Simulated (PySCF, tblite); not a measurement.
# C3H10AsB3N2: geometry, infrared bands and NMR shifts

What infrared bands and NMR shifts should C3H10AsB3N2 (`C=CB1NB[As](C)BN1`) show?

The runs use tblite 0.8.0 and PySCF 2.14.0, with density-fitted response routines of our own; the level of theory stands in each step. All values are computed, except where a source is named. Atoms are numbered from 0 throughout.

## 1. The starting structure

19 atoms, charge 0, multiplicity 1; geometry from: force field or distance geometry start.

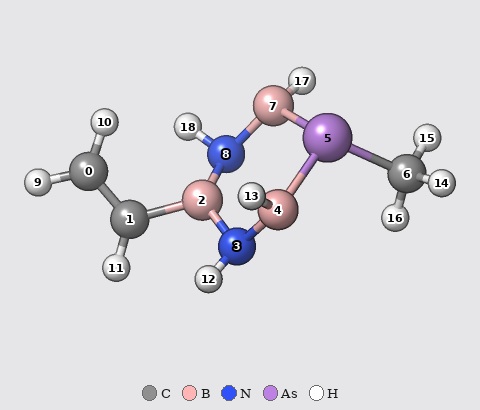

The starting geometry (carbon grey, boron pink, nitrogen blue, arsenic purple, hydrogen white), atoms numbered; sticks join atoms by distance.

## 2. Relaxing the molecule with GFN2-xTB

What the job is given:

```
{"job": {"kind": "relax", "xc": "GFN2-xTB", "basis": "xTB"}, "charge": 0, "multiplicity": 1}
C     -3.318200    -0.468300    -0.017400
C     -2.432800     0.001000    -0.909900
B     -0.900000     0.018700    -0.437200
N      0.042600    -0.298300    -1.575500
B      1.116900    -1.314000    -1.090000
As     1.900900    -0.820400     0.724900
C      3.382200     0.448600     0.404900
B      0.403500     0.122500     1.753400
N     -0.672300     0.724400     0.856900
H     -4.383300    -0.497000    -0.298300
H     -2.994300    -0.806100     0.975000
H     -2.704600     0.337900    -1.885100
H     -0.426100    -0.587000    -2.425100
H      0.813400    -2.464900    -1.206300
H      4.296700    -0.061300     0.025400
H      3.611900     0.951900     1.396700
H      3.033200     1.200800    -0.326200
H      0.771900     0.879000     2.593700
H     -1.551400     0.656900     1.432500
```

The run is started by

```sh
$ OMP_NUM_THREADS=1 python probes_run.py task.json out
```

This one command runs all jobs of the session in turn.

The log of the run:

```text
step      E/eV     max force
  0    -636.02993    4.326
  1    -637.02256    3.181
  2    -637.88299    3.693
  3    -638.27644    1.514
  4    -638.42428    0.829
  5    -638.49191    0.624
  6    -638.54893    0.488
  7    -638.59658    0.461
  8    -638.63002    0.387
  9    -638.66285    0.483
 10    -638.70174    0.506
 11    -638.74549    0.568
 12    -638.78134    0.547
 13    -638.80884    0.367
 14    -638.83543    0.429
 15    -638.86078    0.448
 16    -638.88850    0.429
 17    -638.91727    0.429
 18    -638.94998    0.499
 19    -638.98345    0.507
 20    -639.01126    0.415
 21    -639.03045    0.535
 22    -639.05067    0.355
 23    -639.07276    0.333
 24    -639.08908    0.281
 25    -639.10074    0.228
 26    -639.10887    0.253
 27    -639.11595    0.218
 28    -639.12297    0.231
 29    -639.12786    0.149
 30    -639.13122    0.164
 31    -639.13410    0.150
 32    -639.13746    0.162
 33    -639.14022    0.167
 34    -639.14256    0.136
 35    -639.14494    0.155
 36    -639.14800    0.154
 37    -639.15183    0.209
 38    -639.15644    0.252
 39    -639.16133    0.222
 40    -639.16566    0.164
 41    -639.16910    0.170
 42    -639.17216    0.212
 43    -639.17531    0.215
 44    -639.17958    0.180
 45    -639.18419    0.157
 46    -639.18777    0.165
 47    -639.19110    0.162
 48    -639.19441    0.148
 49    -639.19759    0.151
 50    -639.20027    0.131
 51    -639.20235    0.093
 52    -639.20413    0.097
 53    -639.20598    0.098
 54    -639.20795    0.106
 55    -639.20987    0.100
 56    -639.21155    0.089
 57    -639.21300    0.102
 58    -639.21437    0.084
 59    -639.21564    0.076
 60    -639.21680    0.074
 61    -639.21773    0.066
 62    -639.21844    0.053
 63    -639.21902    0.049
 64    -639.21960    0.054
 65    -639.22021    0.058
 66    -639.22078    0.054
 67    -639.22130    0.056
 68    -639.22190    0.066
 69    -639.22287    0.100
 70    -639.22449    0.151
 71    -639.22662    0.160
 72    -639.22863    0.133
 73    -639.23003    0.084
 74    -639.23106    0.084
 75    -639.23223    0.103
 76    -639.23388    0.114
 77    -639.23510    0.076
 78    -639.23597    0.071
 79    -639.23679    0.079
 80    -639.23798    0.077
 81    -639.23900    0.066
 82    -639.23992    0.072
 83    -639.24062    0.066
 84    -639.24134    0.073
 85    -639.24202    0.078
 86    -639.24292    0.069
 87    -639.24380    0.078
 88    -639.24459    0.075
 89    -639.24537    0.076
 90    -639.24628    0.093
 91    -639.24752    0.125
 92    -639.24897    0.094
 93    -639.25051    0.090
 94    -639.25128    0.054
 95    -639.25171    0.041
 96    -639.25200    0.045
 97    -639.25246    0.050
 98    -639.25279    0.038
 99    -639.25296    0.026
100    -639.25303    0.018
101    -639.25307    0.015
102    -639.25312    0.015
103    -639.25316    0.010
```

Relaxation path: (not every step is listed)

| step | energy from step 0 (eV) | largest force (eV/Å) |
| --- | --- | --- |
| 0 | 0.0000 | 4.3260 |
| 1 | -0.9926 | 3.1809 |
| 2 | -1.8531 | 3.6928 |
| 3 | -2.2465 | 1.5140 |
| 4 | -2.3943 | 0.8287 |
| 5 | -2.4620 | 0.6243 |
| 6 | -2.5190 | 0.4879 |
| 7 | -2.5666 | 0.4611 |
| 8 | -2.6001 | 0.3873 |
| 17 | -2.8873 | 0.4288 |
| 26 | -3.0789 | 0.2530 |
| 35 | -3.1150 | 0.1548 |
| 44 | -3.1496 | 0.1805 |
| 53 | -3.1760 | 0.0981 |
| 62 | -3.1885 | 0.0530 |
| 71 | -3.1967 | 0.1600 |
| 80 | -3.2080 | 0.0769 |
| 89 | -3.2154 | 0.0756 |
| 98 | -3.2229 | 0.0378 |
| 99 | -3.2230 | 0.0259 |
| 100 | -3.2231 | 0.0176 |
| 101 | -3.2231 | 0.0148 |
| 102 | -3.2232 | 0.0149 |
| 103 | -3.2232 | 0.0097 |

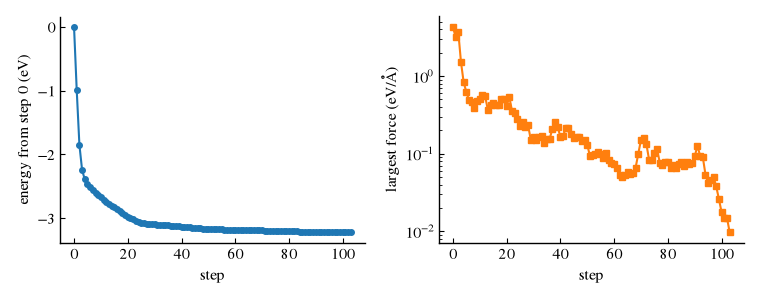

Energy and force, step by step.

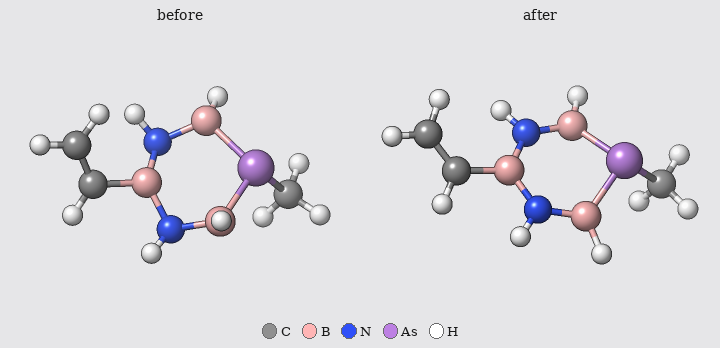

Before and after, at one scale.

Distances of close pairs at the start and the end, largest changes first:

| bond | before (Å) | after (Å) | change (Å) |
| --- | --- | --- | --- |
| N3–B4 | 1.556 | 1.410 | -0.146 |
| B7–N8 | 1.524 | 1.410 | -0.115 |
| B2–N3 | 1.512 | 1.430 | -0.082 |
| B2–N8 | 1.491 | 1.428 | -0.063 |
| As5–B7 | 2.047 | 1.989 | -0.057 |
| B4–As5 | 2.038 | 1.988 | -0.049 |
| C6–H15 | 1.136 | 1.089 | -0.047 |
| N8–H18 | 1.053 | 1.011 | -0.042 |

The end geometry stands in the next job.

## 3. Infrared spectrum with GFN2-xTB

What the job is given:

```
{"job": {"kind": "ir", "xc": "GFN2-xTB", "basis": "xTB"}, "charge": 0, "multiplicity": 1}
C     -3.676905    -0.167384     0.016760
C     -2.635069    -0.317708    -0.793226
B     -1.126538    -0.318357    -0.359506
N     -0.158052    -0.826940    -1.280217
B      1.234859    -0.958548    -1.103271
As     1.965326    -0.876732     0.744246
C      3.547241     0.342175     0.537664
B      0.556228     0.338967     1.447259
N     -0.732603     0.271998     0.880136
H     -4.699068    -0.197598    -0.330017
H     -3.557071    -0.020874     1.079952
H     -2.853040    -0.482373    -1.845513
H     -0.529953    -1.044601    -2.195321
H      1.881002    -1.222806    -2.055698
H      4.339546    -0.169321    -0.007391
H      3.930291     0.624098     1.517413
H      3.277715     1.245970    -0.004484
H      0.701007     1.035305     2.389754
H     -1.474720     0.769145     1.353998
```

The log of the run:

```text
mode    cm-1     km/mol
  1      44.8      0.88
  2      72.0      0.86
  3      92.8      0.01
  4     114.6      5.01
  5     127.1      1.87
  6     170.9      0.76
  7     219.0      1.14
  8     225.3      0.33
  9     240.4      0.66
 10     369.0      0.72
 11     399.1      1.49
 12     450.6      3.81
 13     516.7     11.97
 14     542.2     39.48
 15     579.5      1.97
 16     589.1      8.66
 17     617.5      6.31
 18     629.5      4.75
 19     666.6     10.91
 20     760.1      9.21
 21     788.4      2.89
 22     809.4    143.18
 23     812.3    102.87
 24     813.1     77.83
 25     924.0     15.24
 26     981.5      8.76
 27    1007.1     24.55
 28    1040.5     11.63
 29    1056.2     41.74
 30    1100.9     15.39
 31    1187.9     19.64
 32    1256.8    181.57
 33    1269.8     32.73
 34    1290.0    259.96
 35    1292.3      9.36
 36    1320.6     57.01
 37    1396.7    586.80
 38    1427.4     29.72
 39    1463.5      3.25
 40    1464.0      0.71
 41    1666.2     22.27
 42    2523.1    403.92
 43    2528.6     69.30
 44    2988.3     35.63
 45    2990.0     33.75
 46    2992.4     21.29
 47    3000.9     66.15
 48    3070.8     41.65
 49    3084.2     77.88
 50    3404.8     10.62
 51    3409.6      5.55
```

The strongest bands and the atoms that carry them (share of the mass-weighted mode):

| cm⁻¹ | km/mol | atoms |
| --- | --- | --- |
| 809 | 143.2 | H16 36 %, H15 12 %, H18 12 % |
| 812 | 102.9 | H15 26 %, H12 15 %, H13 11 % |
| 813 | 77.8 | H14 30 %, H18 14 %, H16 12 %, H17 10 % |
| 1257 | 181.6 | H18 29 %, B7 21 %, B4 20 %, H12 13 % |
| 1290 | 260.0 | H12 20 %, N3 20 %, N8 18 %, B2 15 % |
| 1397 | 586.8 | N8 22 %, N3 22 %, B2 16 %, H12 13 % |
| 2523 | 403.9 | H13 53 %, H17 39 % |
| 3084 | 77.9 | H10 48 %, H9 41 % |

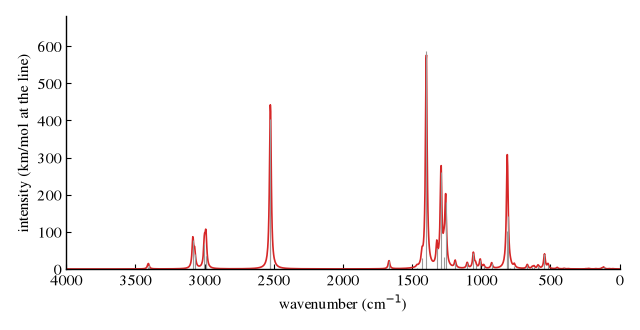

The infrared spectrum from these modes, unscaled. Lines are broadened to a width of 14 cm⁻¹ (Lorentzian).

## 4. Nuclear shieldings: PBE0/pcSseg-1

The job, as its differences from that of step 3:

```diff
@@ -1,2 +1,2 @@
-{"job": {"kind": "ir", "xc": "GFN2-xTB", "basis": "xTB"}, "charge": 0, "multiplicity": 1}
+{"job": {"kind": "nmr", "xc": "PBE0", "basis": "pcSseg-1"}, "charge": 0, "multiplicity": 1}
 C     -3.676905    -0.167384     0.016760
```

With the program's defaults for keys left out, this is: GIAO PBE0/pcSseg-1 NMR shielding, non-relativistic, gas phase.

The log of the run:

```text
coarse grid: 73376 points
cycle   1  E = -2539.4141042516  dE =  2.405e-01  |g| = 8.338e-01  |ddm| = 4.040e+00
cycle   2  E = -2539.3969532921  dE =  1.715e-02  |g| = 7.626e-01  |ddm| = 9.405e-01
cycle   3  E = -2539.4862925262  dE = -8.934e-02  |g| = 1.803e-01  |ddm| = 6.351e-01
cycle   4  E = -2539.4934427505  dE = -7.150e-03  |g| = 5.596e-02  |ddm| = 1.994e-01
cycle   5  E = -2539.4941753925  dE = -7.326e-04  |g| = 1.533e-02  |ddm| = 5.225e-02
cycle   6  E = -2539.4942380898  dE = -6.270e-05  |g| = 3.691e-03  |ddm| = 1.601e-02
cycle   7  E = -2539.4942412102  dE = -3.120e-06  |g| = 1.188e-03  |ddm| = 3.558e-03
final grid: 156032 points
cycle   8  E = -2539.4942934160  dE =  2.452e-07  |g| = 1.606e-03  |ddm| = 3.055e-03
cycle   9  E = -2539.4942925953  dE =  8.207e-07  |g| = 2.412e-03  |ddm| = 3.192e-03
cycle  10  E = -2539.4942940764  dE = -1.481e-06  |g| = 2.460e-04  |ddm| = 1.900e-03
cycle  11  E = -2539.4942940916  dE = -1.523e-08  |g| = 4.415e-05  |ddm| = 2.164e-04
cycle  12  E = -2539.4942940920  dE = -3.820e-10  |g| = 6.648e-06  |ddm| = 3.452e-05
converged SCF energy = -2539.4942940920

GIAO shielding tensors (ppm)
atom      isotropic    diamagn.    paramagn.     s11        s22        s33       span
  0 C       45.476     254.060    -208.585    -81.605     49.658    168.374    249.979
  1 C       39.621     260.873    -221.251    -80.376     34.108    165.132    245.509
  2 B       73.561     194.271    -120.709     51.883     59.303    109.497     57.614
  3 N      101.917     323.576    -221.660    -30.500    113.538    222.711    253.211
  4 B       38.065     194.796    -156.731    -42.017     38.910    117.303    159.320
  5 As    1594.276    2883.516   -1289.240   1343.132   1708.436   1731.261    388.129
  6 C      186.189     246.341     -60.151    173.010    191.968    193.590     20.580
  7 B       38.559     195.254    -156.695    -40.633     39.245    117.064    157.697
  8 N      111.287     324.623    -213.337    -25.878    116.549    243.190    269.068
  9 H       25.237      27.016      -1.779     22.589     24.450     28.671      6.082
 10 H       25.329      32.513      -7.184     21.790     24.475     29.723      7.933
 11 H       25.226      30.801      -5.575     22.273     24.568     28.837      6.564
 12 H       24.947      31.628      -6.681     19.921     25.359     29.562      9.641
 13 H       24.758      30.393      -5.635     20.633     24.455     29.186      8.553
 14 H       30.375      28.147       2.228     24.768     27.503     38.854     14.086
 15 H       30.385      28.424       1.961     24.772     27.531     38.852     14.080
 16 H       30.146      30.712      -0.565     23.272     28.509     38.657     15.385
 17 H       24.747      31.052      -6.304     20.684     24.376     29.183      8.499
 18 H       24.652      33.864      -9.212     19.298     25.043     29.616     10.318
```

It took 79 s on 1 thread of Arm Neoverse V1, shared host; peak memory 1.1 GiB.

Shifts follow as δ = σ(reference) − σ, with reference shieldings (ppm) from runs at the same level and on the same kind of geometry: 1H TMS 31.72, 13C TMS 186.9, 15N NH3 267.7, 11B BF3·OEt2 100.1, 75As AsH3 1989. The references are single molecules in the gas phase, so shifts against H2O, NH3, PH3, H3PO4 or CFCl3 are not on the usual liquid scales and can be off by tens of ppm. Shifts against hydride references such as AlH4− lie on their own scale. Atoms listed in one row are averaged.

| atoms | environment | σ (ppm) | δ (ppm) |
| --- | --- | --- | --- |
| C1 | alkene CH | 39.6 | 147.3 |
| C0 | terminal =CH2 carbon | 45.5 | 141.4 |
| C6 | methyl carbon bonded to As | 186.2 | 0.7 |
| H13, H17 | hydrogen on a boron bonded to As, N, in a 6-membered ring | 24.75 | 6.96 |
| H12, H18 | hydrogen on a nitrogen bonded to 2 B, in a 6-membered ring | 24.80 | 6.92 |
| H11 | hydrogen on an alkene CH | 25.23 | 6.49 |
| H9 | hydrogen on a terminal =CH2 carbon | 25.24 | 6.48 |
| H10 | hydrogen on a terminal =CH2 carbon | 25.33 | 6.39 |
| H14, H15, H16 | hydrogen on a methyl carbon bonded to As | 30.30 | 1.41 |
| B4, B7 | boron bonded to As, N, H, in a 6-membered ring | 38.3 | 61.8 |
| B2 | boron bonded to C, 2 N, in a 6-membered ring | 73.6 | 26.5 |
| N3, N8 | nitrogen bonded to 2 B, H, in a 6-membered ring | 106.6 | 161.1 |
| As5 | arsenic bonded to C, 2 B, in a 6-membered ring | 1594 | 394 |

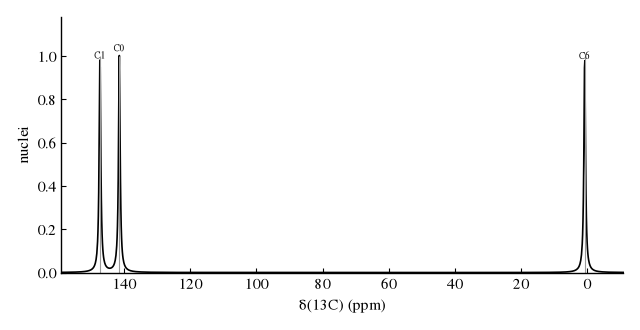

13C lines at the computed shifts, without couplings. Lines are broadened to a width of 0.59 ppm (Lorentzian).

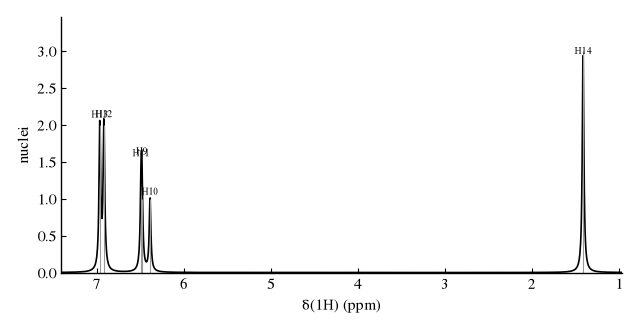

1H lines at the computed shifts, without couplings. Lines are broadened to a width of 0.02 ppm (Lorentzian).

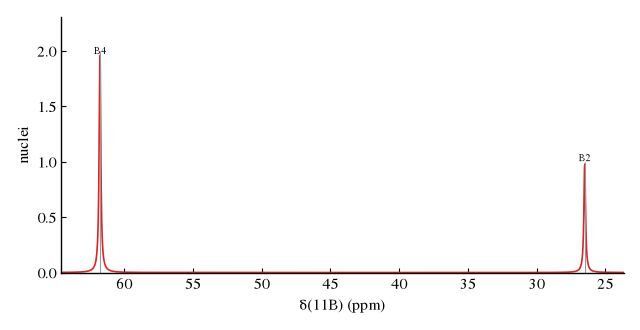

11B lines at the computed shifts, without couplings. Lines are broadened to a width of 0.14 ppm (Lorentzian).

The run also stored atomic charges by several schemes (e):

| atoms | Mulliken | IAO | Hirshfeld | ESP fit |
| --- | --- | --- | --- | --- |
| C0 | -0.17 | -0.26 | -0.08 | -0.30 |
| C1 | -0.42 | -0.27 | -0.12 | -0.41 |
| B2 | 0.62 | 0.33 | 0.20 | 0.74 |
| N3, N8 | -0.52 | -0.43 | -0.22 | -0.76 |
| B4, B7 | 0.26 | -0.05 | 0.08 | 0.45 |
| As5 | -0.33 | 0.30 | 0.06 | -0.32 |
| C6 | -0.41 | -0.58 | -0.16 | -0.25 |

Hirshfeld charges:

C0 -0.08; C1 -0.12; B2 0.20; N3 -0.22; B4 0.08; As5 0.06; C6 -0.16; B7 0.08; N8 -0.22; H9 0.05; H10 0.04; H11 0.04; H12 0.13; H13 -0.07; H14 0.04; H15 0.04; H16 0.04; H17 -0.07; H18 0.13

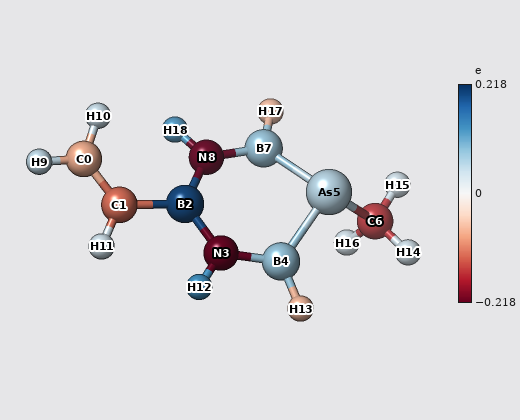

Hirshfeld charges, as colours on the atoms.

Mayer bond orders: C0–C1 1.99, C1–B2 0.92, B2–N3 1.12, N3–B4 1.23, B4–As5 1.04, As5–C6 1.00, As5–B7 1.03, B7–N8 1.23, N8–B2 1.13.

Ring of atoms B2, N3, B4, As5, B7, N8: NICS(0) 0.3, NICS(1) -1.5, NICS(1)zz 2.1 ppm (means of both faces).

Orbitals, density, ELF and potential are computed afterwards from the orbital file.

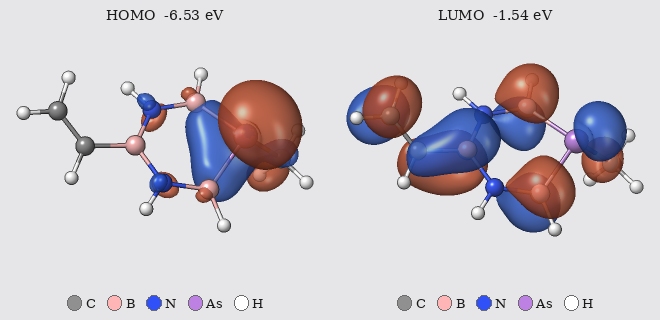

PBE0/pcSseg-1 orbitals near the gap, drawn at the value that encloses 70 % of each; the two colours are the two signs.

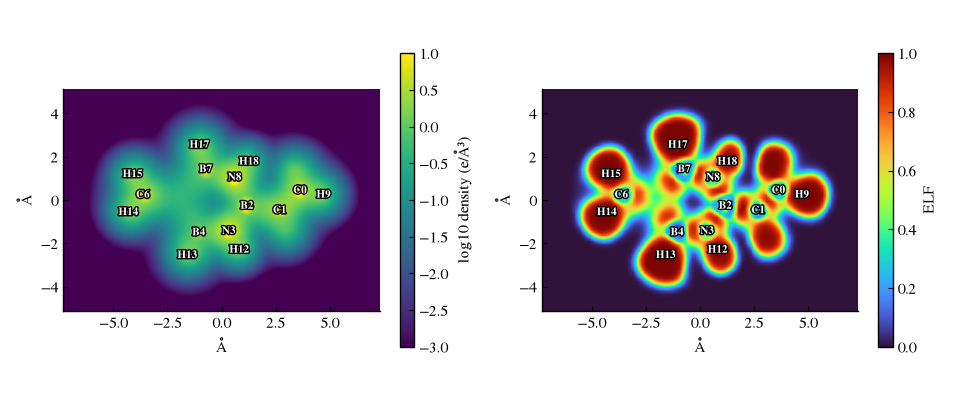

Density (left) and ELF (right) in a plane through or near 15 of the atoms.

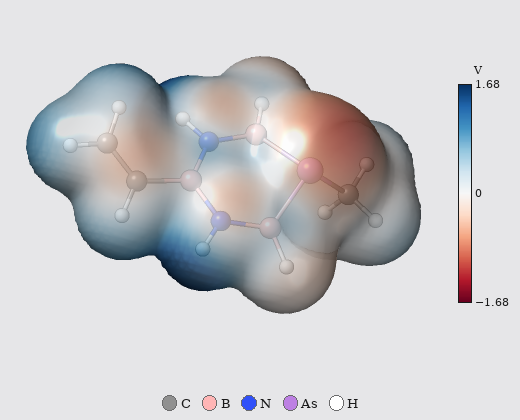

The potential that a unit positive charge feels on the 0.002 e/bohr³ surface, from -0.92 V near As5 to 1.68 V near H12.

## 5. Outcome

| quantity | value |
| --- | --- |
| strongest single infrared mode (GFN2-xTB) | 1397 cm⁻¹, 587 km/mol |
| zero-point energy (GFN2-xTB) | 88.3 kcal/mol |
| 13C shifts against TMS (PBE0/pcSseg-1) | 147.3, 141.4, 0.7 ppm |
| 1H shifts against TMS (PBE0/pcSseg-1, means over atoms taken as alike) | 6.96, 6.92, 6.49, 6.48, 6.39, 1.41 ppm |
| 11B shifts against BF3·OEt2 (PBE0/pcSseg-1, means over atoms taken as alike) | 61.8, 26.5 ppm |
| 15N shifts against NH3 (PBE0/pcSseg-1, means over atoms taken as alike) | 161.1 ppm |
| 75As shifts against AsH3 (PBE0/pcSseg-1) | 394 ppm |
| surface potential, least and greatest | -0.92 V and 1.68 V |

What this shows: The optimisation took 103 steps and gained 3.223 eV; among the close pairs (by a distance rule), N3–B4 changed most, from 1.556 to 1.410 Å. All 51 modes are real, so the xTB geometry is a minimum. The strongest single mode, at 1397 cm⁻¹, is spread over several atoms, N8, N3, B2, H12 among them. GFN2-xTB is a fitted tight-binding method: band positions and strengths are rough. Its intensities can rank the bands wrongly. The most deshielded carbon is C1 (alkene CH), at 147.3 ppm: as expected for a trigonal carbon in a double bond. At PBE0/pcSseg-1: The widest tensor belongs to As5: span 388 ppm, with a paramagnetic part of -1289 ppm. By nearest atom (PBE0/pcSseg-1), the HOMO sits on As5 62 %; B4, B7 about 9 % each and the LUMO on B2 21 %; C0 15 %. Spin-orbit coupling is left out, which matters for shieldings and couplings at and beside the heavy atoms.
